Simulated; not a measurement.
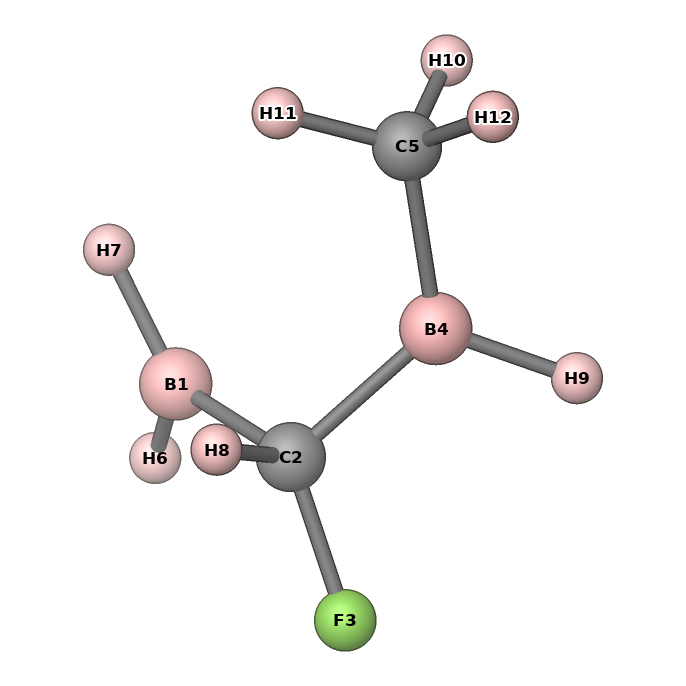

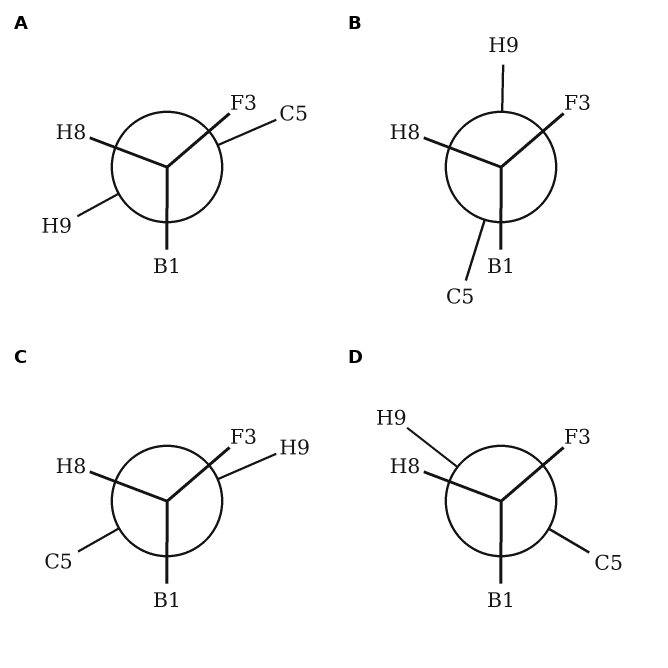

Depth is shown by fading: the farther an atom, the more it takes the colour of the background. Bonds that would overlap in a projection are set slightly apart. The geometry was computed by an optimisation with PBE-D4/def2-SVP. No frequency run is at hand to confirm it as a minimum.

Which Newman projection shows the view along C2–B4, with C2 in front?

C. The torsion angle F3–C2–B4–C5 is −169°, antiperiplanar (anti).

The run behind this (12 atoms in its input) took 14 s of wall time on 4 threads of Arm Neoverse V1. The host was shared, so the time is rough. The program was a development build.
